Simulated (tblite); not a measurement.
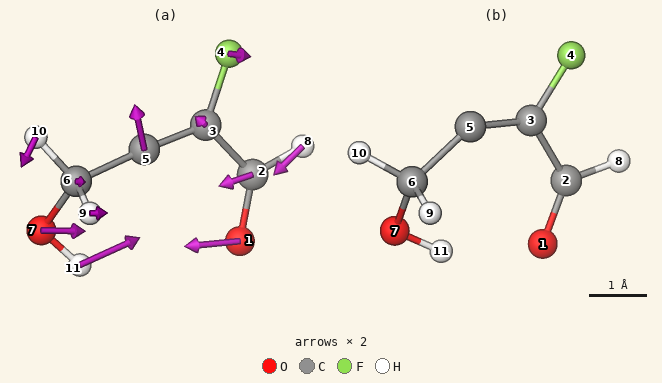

The structure of C₄H₄FO₂ (multiplicity 2) before (left) and after (right) a relaxation, at one scale. The purple arrows give the displacements, magnified 2 times.

Style: ball-and-stick. Shown at a tilt.

Computed with GFN2-xTB geometry optimisation, gas phase (tblite 0.8.0). 

**What changed between the two?**

The atom that moves furthest after the best rigid fit is H11 (0.64 Å). Largest moves by element: H 0.64 Å, O 0.53 Å, C 0.48 Å, F 0.24 Å. Near-neighbour distances that change, for instance: C3–F4 1.339 → 1.358 Å, C6–H9 1.089 → 1.106 Å, O1–C2 1.219 → 1.204 Å, C2–H8 1.116 → 1.102 Å. Bond angles that change, for instance: C3–C5–C6 176.4° → 139.2°, C5–C6–O7 108.9° → 114.4°, C2–C3–F4 116.8° → 111.6°. The energy falls by 37.7 kJ/mol in 55 geometry steps.

The GFN2-xTB geometry optimisation behind this (11 atoms in its input) took 0.25 s of wall time on one thread of Arm Neoverse V1, with a peak memory of 0.17 GiB. The host was shared with other jobs, which can slow a run.
